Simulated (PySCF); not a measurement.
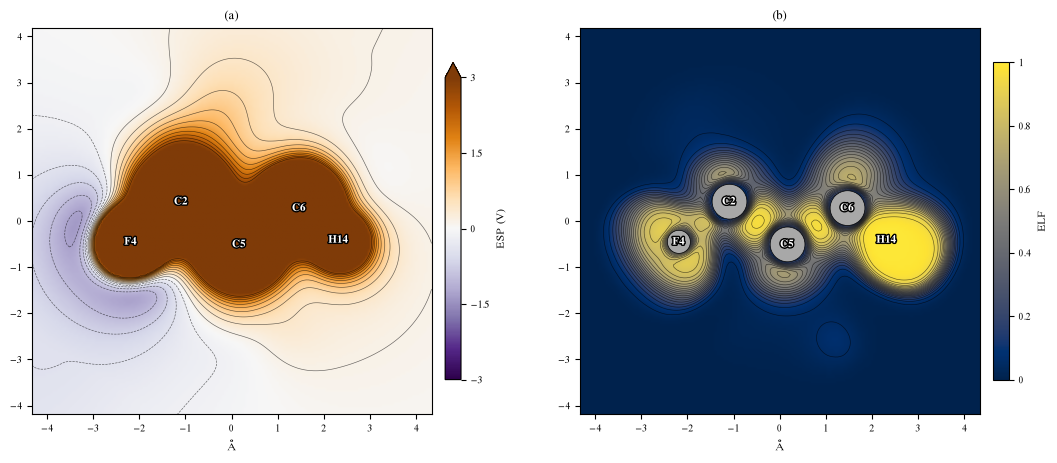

Figure 1: C6H12F (SMILES [CH2][C@](C)(F)C(C)C) (doublet). (a) molecular electrostatic potential; (b) ELF on the plane of atoms F4, C2 and C5. Grey discs cover the atomic cores in the ELF map.

Geometry: GFN2-xTB.

The calculation used PySCF, UKS B3LYP, pcH-1 on C F H, non-relativistic, mean-field spin-orbit, GIAO.

```yaml
atoms:
  - { symbol: C, position_ang: [0.6331, -0.6925, 1.5169] }
  - { symbol: C, position_ang: [0.7315, 0.3231, 0.4610] }
  - { symbol: C, position_ang: [1.9827, 0.1271, -0.4065] }
  - { symbol: F, position_ang: [0.8645, 1.5797, 1.0662] }
  - { symbol: C, position_ang: [-0.5561, 0.4256, -0.4183] }
  - { symbol: C, position_ang: [-0.7910, -0.8284, -1.2518] }
  - { symbol: C, position_ang: [-1.7679, 0.7166, 0.4644] }
  - { symbol: H, position_ang: [0.4303, -0.3985, 2.5263] }
  - { symbol: H, position_ang: [0.7824, -1.7262, 1.2828] }
  - { symbol: H, position_ang: [1.9769, 0.8263, -1.2391] }
  - { symbol: H, position_ang: [2.0288, -0.8894, -0.7817] }
  - { symbol: H, position_ang: [2.8628, 0.3180, 0.2029] }
  - { symbol: H, position_ang: [-0.3993, 1.2784, -1.0880] }
  - { symbol: H, position_ang: [-1.7056, -0.7107, -1.8291] }
  - { symbol: H, position_ang: [-0.9044, -1.6990, -0.6107] }
  - { symbol: H, position_ang: [0.0253, -1.0073, -1.9459] }
  - { symbol: H, position_ang: [-1.5839, 1.5884, 1.0870] }
  - { symbol: H, position_ang: [-2.6416, 0.9119, -0.1535] }
  - { symbol: H, position_ang: [-1.9784, -0.1337, 1.1097] }
```

Question: Interpret the plot.

Answer:
- The section cuts through C, F and H sites.
- C–F (1.40 Å): the ELF peaks at about 0.85 between the atoms, as expected for a shared but strongly polarised pair.
- C–H (1.09 Å): the ELF climbs to about 1 towards the hydrogen, as it does in any bond to H; an ordinary covalent bond to hydrogen.
- C–C (1.52 Å): the ELF peaks at about 0.95 between the atoms, as expected for localised, covalent bonding.
- The ELF also peaks beside F4, away from the bonds: non-bonding electrons, paired or unpaired.
- Outside the dense part of the molecule the potential is most negative (−1.4 V) near F4.

Time and hardware: the PySCF run behind this (19 atoms in its input) took 86 s of wall time on one thread of Arm Neoverse V2, with a peak memory of 0.97 GiB. The host was shared with other jobs.
